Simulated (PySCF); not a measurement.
# C₂H₅F: spin-spin couplings and electronic excitations at several levels of theory, part 2 of 2

PySCF 2.14.0. Atoms count from 0.

### 9 TDDFT and polarisability: B3LYP/def2-SVPD

The job: settings as JSON, then the geometry in Å.

```
{"job": {"kind": "uv", "xc": "B3LYP", "basis": "def2-SVPD", "ip": true}, "charge": 0, "multiplicity": 1}
C     -0.760161    -0.027947    -0.019259
C      0.745424    -0.049286     0.025970
F      1.226834     1.173590     0.427646
H     -1.175747     0.193493     0.974904
H     -1.115288     0.742590    -0.719891
H     -1.150616    -1.002258    -0.348982
H      1.170202    -0.277542    -0.967598
H      1.111542    -0.814283     0.733363
```

Method: TDDFT B3LYP/def2-SVPD, vertical, gas phase, core orbitals frozen in the response.

Log:

```text
coarse grid: 6360 points
cycle   1  E = -178.8778680293  dE =  6.441e-02  |g| = 4.434e-01  |ddm| = 3.187e+00
cycle   2  E = -178.8423940244  dE =  3.547e-02  |g| = 6.545e-01  |ddm| = 8.594e-01
cycle   3  E = -178.9153434725  dE = -7.295e-02  |g| = 6.334e-02  |ddm| = 4.594e-01
cycle   4  E = -178.9160218308  dE = -6.784e-04  |g| = 2.419e-02  |ddm| = 7.306e-02
cycle   5  E = -178.9161563005  dE = -1.345e-04  |g| = 2.710e-03  |ddm| = 2.453e-02
cycle   6  E = -178.9161578035  dE = -1.503e-06  |g| = 2.538e-04  |ddm| = 3.413e-03
final grid: 60880 points
cycle   7  E = -178.9429027980  dE = -1.706e-05  |g| = 4.975e-03  |ddm| = 5.370e-02
cycle   8  E = -178.9428980138  dE =  4.784e-06  |g| = 7.104e-03  |ddm| = 1.054e-02
cycle   9  E = -178.9429082413  dE = -1.023e-05  |g| = 6.629e-04  |ddm| = 5.508e-03
cycle  10  E = -178.9429083237  dE = -8.242e-08  |g| = 1.021e-04  |ddm| = 6.152e-04
cycle  11  E = -178.9429083256  dE = -1.944e-09  |g| = 1.322e-05  |ddm| = 1.075e-04
cycle  12  E = -178.9429083257  dE = -3.325e-11  |g| = 4.866e-06  |ddm| = 2.530e-05
converged SCF energy = -178.9429083257

Static polarisability (au): isotropic 29.050, principal 27.513 28.854 30.783

Singlet excitations
state   eV       nm        f      main configurations
  1   8.6048    144.1   0.00324   H->L 0.98
  2   8.9772    138.1   0.01228   H-1->L 0.97
  3   9.4455    131.3   0.03854   H->L+1 0.91
  4   9.7477    127.2   0.05529   H-1->L+1 0.91
  5   9.9133    125.1   0.03383   H->L+2 0.91
  6  10.1489    122.2   0.01361   H->L+3 0.59, H-1->L+2 0.37
  7  10.2453    121.0   0.13547   H-1->L+2 0.51, H->L+3 0.39
  8  10.3195    120.1   0.09087   H-2->L 0.95
  9  10.3748    119.5   0.02241   H-1->L+3 0.94
 10  10.4413    118.7   0.03948   H-3->L 0.92

Triplet excitations (Tamm-Dancoff, eV): 8.3872 8.7367 9.1632 9.4572
Vertical ionisation energy (delta-SCF) = 12.0446 eV
```

Run time: 12 s. Hardware: 1 thread of Arm Neoverse V2, shared host; peak memory 0.46 GiB.

This run: HOMO -9.18 eV, LUMO 0.49 eV; lowest singlet 8.60 eV.

### 10 TDDFT and polarisability: PBE0/def2-SVPD

The job, as its differences from that of step 9:

```diff
@@ -1,2 +1,2 @@
-{"job": {"kind": "uv", "xc": "B3LYP", "basis": "def2-SVPD", "ip": true}, "charge": 0, "multiplicity": 1}
+{"job": {"kind": "uv", "xc": "PBE0", "basis": "def2-SVPD", "ip": true}, "charge": 0, "multiplicity": 1}
 C     -0.760161    -0.027947    -0.019259
```

Level: TDDFT PBE0/def2-SVPD, vertical, gas phase, core orbitals frozen in the response.

Log:

```text
coarse grid: 6360 points
cycle   1  E = -178.6870976642  dE =  6.910e-02  |g| = 4.128e-01  |ddm| = 2.946e+00
cycle   2  E = -178.6654699277  dE =  2.163e-02  |g| = 5.655e-01  |ddm| = 7.704e-01
cycle   3  E = -178.7194713701  dE = -5.400e-02  |g| = 5.141e-02  |ddm| = 4.014e-01
cycle   4  E = -178.7199047315  dE = -4.334e-04  |g| = 2.013e-02  |ddm| = 5.708e-02
cycle   5  E = -178.7199988850  dE = -9.415e-05  |g| = 2.373e-03  |ddm| = 2.087e-02
cycle   6  E = -178.7200000564  dE = -1.171e-06  |g| = 1.893e-04  |ddm| = 2.716e-03
final grid: 60880 points
cycle   7  E = -178.7440144435  dE = -1.482e-05  |g| = 6.130e-03  |ddm| = 4.564e-02
cycle   8  E = -178.7440101316  dE =  4.312e-06  |g| = 7.818e-03  |ddm| = 1.245e-02
cycle   9  E = -178.7440233031  dE = -1.317e-05  |g| = 8.036e-04  |ddm| = 6.362e-03
cycle  10  E = -178.7440234170  dE = -1.139e-07  |g| = 1.169e-04  |ddm| = 6.668e-04
cycle  11  E = -178.7440234194  dE = -2.369e-09  |g| = 1.452e-05  |ddm| = 1.201e-04
cycle  12  E = -178.7440234194  dE = -4.405e-11  |g| = 4.854e-06  |ddm| = 2.608e-05
converged SCF energy = -178.7440234194

Static polarisability (au): isotropic 28.701, principal 27.187 28.483 30.435

Singlet excitations
state   eV       nm        f      main configurations
  1   8.8427    140.2   0.00393   H->L 0.97
  2   9.2750    133.7   0.01156   H-1->L 0.96
  3   9.6876    128.0   0.03879   H->L+1 0.84, H->L+2 0.10
  4  10.0367    123.5   0.05282   H-1->L+1 0.83, H-1->L+2 0.11
  5  10.1280    122.4   0.04502   H->L+2 0.85, H->L+1 0.11
  6  10.4266    118.9   0.01227   H->L+3 0.55, H-1->L+2 0.36
  7  10.4989    118.1   0.15078   H->L+3 0.44, H-1->L+2 0.41
  8  10.5676    117.3   0.10700   H-2->L 0.90
  9  10.6996    115.9   0.02148   H-1->L+3 0.93
 10  10.7621    115.2   0.03947   H-3->L 0.89

Triplet excitations (Tamm-Dancoff, eV): 8.5613 8.9777 9.3108 9.6435
Vertical ionisation energy (delta-SCF) = 12.0223 eV
```

Wall time 14 s (1 thread of Arm Neoverse V2, shared host); peak memory 0.46 GiB.

In short: HOMO -9.39 eV, LUMO 0.82 eV; lowest singlet 8.84 eV.

### 11 TDDFT and polarisability: BHandHLYP/def2-SVPD

The job, as its differences from that of step 10:

```diff
@@ -1,2 +1,2 @@
-{"job": {"kind": "uv", "xc": "PBE0", "basis": "def2-SVPD", "ip": true}, "charge": 0, "multiplicity": 1}
+{"job": {"kind": "uv", "xc": "BHandHLYP", "basis": "def2-SVPD", "ip": true}, "charge": 0, "multiplicity": 1}
 C     -0.760161    -0.027947    -0.019259
```

With the program's defaults for keys left out, this is: TDDFT BHandHLYP/def2-SVPD, vertical, gas phase, core orbitals frozen in the response.

Log:

```text
coarse grid: 6360 points
cycle   1  E = -178.7931310216  dE =  1.076e-01  |g| = 4.274e-01  |ddm| = 2.977e+00
cycle   2  E = -178.7955411317  dE = -2.410e-03  |g| = 4.535e-01  |ddm| = 7.042e-01
cycle   3  E = -178.8283833389  dE = -3.284e-02  |g| = 3.666e-02  |ddm| = 3.258e-01
cycle   4  E = -178.8285967665  dE = -2.134e-04  |g| = 1.492e-02  |ddm| = 4.606e-02
cycle   5  E = -178.8286490486  dE = -5.228e-05  |g| = 2.735e-03  |ddm| = 1.945e-02
cycle   6  E = -178.8286508862  dE = -1.838e-06  |g| = 2.102e-04  |ddm| = 3.496e-03
final grid: 60880 points
cycle   7  E = -178.8464145783  dE = -8.938e-06  |g| = 2.436e-03  |ddm| = 3.635e-02
cycle   8  E = -178.8464146980  dE = -1.196e-07  |g| = 2.459e-03  |ddm| = 5.713e-03
cycle   9  E = -178.8464158683  dE = -1.170e-06  |g| = 2.128e-04  |ddm| = 1.921e-03
cycle  10  E = -178.8464158754  dE = -7.190e-09  |g| = 8.143e-05  |ddm| = 2.336e-04
cycle  11  E = -178.8464158768  dE = -1.363e-09  |g| = 4.844e-06  |ddm| = 9.594e-05
cycle  12  E = -178.8464158768  dE = -9.038e-12  |g| = 1.365e-06  |ddm| = 1.020e-05
converged SCF energy = -178.8464158768

Static polarisability (au): isotropic 27.885, principal 26.563 27.710 29.381

Singlet excitations
state   eV       nm        f      main configurations
  1   9.4689    130.9   0.00551   H->L 0.92
  2   9.9852    124.2   0.00942   H-1->L 0.90
  3  10.3224    120.1   0.05124   H->L+1 0.63, H->L+3 0.18
  4  10.7250    115.6   0.08072   H->L+3 0.62, H->L+1 0.23
  5  10.7316    115.5   0.05190   H-1->L+1 0.52, H-1->L+3 0.26
  6  11.0050    112.7   0.09939   H-2->L 0.85
  7  11.1522    111.2   0.00012   H->L+2 0.51, H-1->L+3 0.21, H-1->L+1 0.18
  8  11.1751    110.9   0.26671   H->L+2 0.45, H-1->L+3 0.30, H-1->L+1 0.17
  9  11.4171    108.6   0.03592   H-1->L+2 0.95
 10  11.5920    107.0   0.02478   H-3->L 0.80, H->L+4 0.09

Triplet excitations (Tamm-Dancoff, eV): 9.1235 9.6190 9.8618 10.1824
Vertical ionisation energy (delta-SCF) = 12.4535 eV
```

It took 12 s on 1 thread of Arm Neoverse V2, shared host; peak memory 0.46 GiB.

In short: HOMO -11.01 eV, LUMO 1.24 eV; lowest singlet 9.47 eV.

### 12 TDDFT and polarisability: CAM-B3LYP/def2-SVPD

The job, as its differences from that of step 11:

```diff
@@ -1,2 +1,2 @@
-{"job": {"kind": "uv", "xc": "BHandHLYP", "basis": "def2-SVPD", "ip": true}, "charge": 0, "multiplicity": 1}
+{"job": {"kind": "uv", "xc": "CAM-B3LYP", "basis": "def2-SVPD", "ip": true}, "charge": 0, "multiplicity": 1}
 C     -0.760161    -0.027947    -0.019259
```

Level: TDDFT CAM-B3LYP/def2-SVPD, vertical, gas phase, core orbitals frozen in the response.

Log:

```text
coarse grid: 6360 points
cycle   1  E = -178.8031850618  dE =  1.131e-01  |g| = 4.393e-01  |ddm| = 3.093e+00
cycle   2  E = -178.7935689204  dE =  9.616e-03  |g| = 5.408e-01  |ddm| = 7.494e-01
cycle   3  E = -178.8390771718  dE = -4.551e-02  |g| = 3.970e-02  |ddm| = 3.616e-01
cycle   4  E = -178.8393247401  dE = -2.476e-04  |g| = 1.590e-02  |ddm| = 5.536e-02
cycle   5  E = -178.8393826739  dE = -5.793e-05  |g| = 2.975e-03  |ddm| = 2.043e-02
cycle   6  E = -178.8393848341  dE = -2.160e-06  |g| = 1.952e-04  |ddm| = 4.377e-03
final grid: 60880 points
cycle   7  E = -178.8669290819  dE = -1.519e-05  |g| = 3.326e-03  |ddm| = 3.503e-02
cycle   8  E = -178.8669287062  dE =  3.758e-07  |g| = 3.840e-03  |ddm| = 7.262e-03
cycle   9  E = -178.8669313625  dE = -2.656e-06  |g| = 3.423e-04  |ddm| = 2.802e-03
cycle  10  E = -178.8669313829  dE = -2.045e-08  |g| = 1.067e-04  |ddm| = 3.719e-04
cycle  11  E = -178.8669313854  dE = -2.441e-09  |g| = 7.787e-06  |ddm| = 1.329e-04
cycle  12  E = -178.8669313854  dE = -2.126e-11  |g| = 2.295e-06  |ddm| = 1.610e-05
converged SCF energy = -178.8669313854

Static polarisability (au): isotropic 28.705, principal 27.266 28.528 30.320

Singlet excitations
state   eV       nm        f      main configurations
  1   8.9565    138.4   0.00536   H->L 0.90
  2   9.3875    132.1   0.00981   H-1->L 0.89
  3   9.8201    126.3   0.02850   H->L+1 0.58, H->L+3 0.21
  4  10.1966    121.6   0.03519   H-1->L+1 0.55, H-1->L+3 0.24, H-1->L 0.09
  5  10.2477    121.0   0.07400   H->L+3 0.61, H->L+1 0.26
  6  10.5637    117.4   0.03974   H-2->L 0.29, H->L+2 0.25, H-1->L+3 0.23
  7  10.6241    116.7   0.04503   H->L+2 0.50, H-2->L 0.42
  8  10.6732    116.2   0.22972   H-1->L+3 0.35, H-2->L 0.22, H-1->L+1 0.18
  9  10.8395    114.4   0.03241   H-1->L+2 0.91
 10  10.9641    113.1   0.01862   H-3->L 0.83

Triplet excitations (Tamm-Dancoff, eV): 8.6771 9.0962 9.4222 9.7783
Vertical ionisation energy (delta-SCF) = 12.2441 eV
```

Run time: 13 s. Hardware: 1 thread of Arm Neoverse V2, shared host; peak memory 0.47 GiB.

This run: HOMO -10.90 eV, LUMO 1.40 eV; lowest singlet 8.96 eV.

### 13 Run by run: spin-spin couplings

Couplings (Hz), each a mean over the pairs like the one named, with basis size and wall time:

```csv
run,C1–F2,C1–H6,C0–H3,F2–H6,C0–C1,F2–H3,C0–F2,functions,time
B3LYP/def2-TZVP,-265.7,144.8,125.5,49.1,39.7,22.9,19.4,123,6.8 s
B3LYP/cc-pVTZ,-234.6,135.8,118.0,38.6,30.5,19.4,17.8,160,9.2 s
B3LYP/6-31G*,-192.9,156.3,141.9,49.2,52.4,18.8,21.7,52,2.6 s
```

### 14 Side by side: electronic excitations

Excitations and ground-state properties, with basis size and wall time:

```
                run  lowest singlet (eV)  brightest (eV)      f  gap (eV)  α (Å³)  μ (D)  functions   time
       HF/def2-SVPD                10.50           12.29  0.313     16.13    3.97   2.09        103  3.3 s
      LDA/def2-SVPD                 7.89            9.61  0.074      7.87    4.50   1.87        103  9.1 s
      PBE/def2-SVPD                 7.87            9.59  0.068      7.85    4.44   1.81        103   13 s
    B3LYP/def2-SVPD                 8.60           10.25  0.135      9.67    4.30   1.91        103   12 s
     PBE0/def2-SVPD                 8.84           10.50  0.151     10.20    4.25   1.90        103   14 s
BHandHLYP/def2-SVPD                 9.47           11.18  0.267     12.25    4.13   2.01        103   12 s
CAM-B3LYP/def2-SVPD                 8.96           10.67  0.230     12.30    4.25   1.97        103   13 s
```

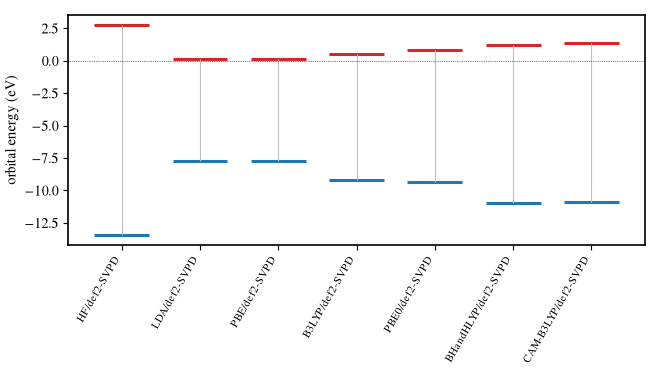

HOMO (blue) and LUMO (red) run by run.

### 15 Summary of results

What follows sums up all 2 parts.

```
                                       quantity                         value
                                    point group                            Cs
           rotational constants (main isotopes)         36.54, 9.45, 8.30 GHz
largest coupling of the table (B3LYP/def2-TZVP)      1J(C,F) C1–F2, -265.7 Hz
                  lowest singlet (HF/def2-SVPD)  10.50 eV (118 nm), f = 0.009
       brightest single state of those computed  state 7, 12.29 eV, f = 0.313
                                 lowest triplet                       9.79 eV
        range of J(C1,F2), mean over like pairs           -265.7 to -192.9 Hz
                    range of the lowest singlet              7.87 to 10.50 eV
```

What this shows: Single values in the summary come from the first run of each kind that ended normally (B3LYP/def2-TZVP; HF/def2-SVPD), which need not be the best level. The optimisation took 3 steps and gained 0.050 eV; among the close pairs (by a distance rule), C0–H5 changed most, from 1.070 to 1.100 Å. In the run at B3LYP/def2-TZVP, the largest coupling of the table is C1–F2, -265.7 Hz, of which the Fermi-contact term gives -310.2 Hz. The first singlet state (HOMO→LUMO 0.82) lies at 10.50 eV and is weak; of the 10 states computed, the strongest absorption comes from state 7 at 12.29 eV. The lowest triplet lies 0.70 eV below the lowest singlet (triplets in Tamm-Dancoff, singlets in full TDDFT). The coupling C1–F2, as a mean over pairs of its kind, runs from -265.7 Hz (B3LYP/def2-TZVP) to -192.9 Hz (B3LYP/6-31G*). The lowest singlet runs from 7.87 eV (PBE/def2-SVPD) to 10.50 eV (HF/def2-SVPD), while the orbital gap spans 7.85 to 16.13 eV: the excitation energy moves far less from run to run than the orbital gap does. The lowest state need not be the same one in every run. The runs solved for a few states only, so the brightest column depends on that window. Couplings from bases without tight functions are rough.
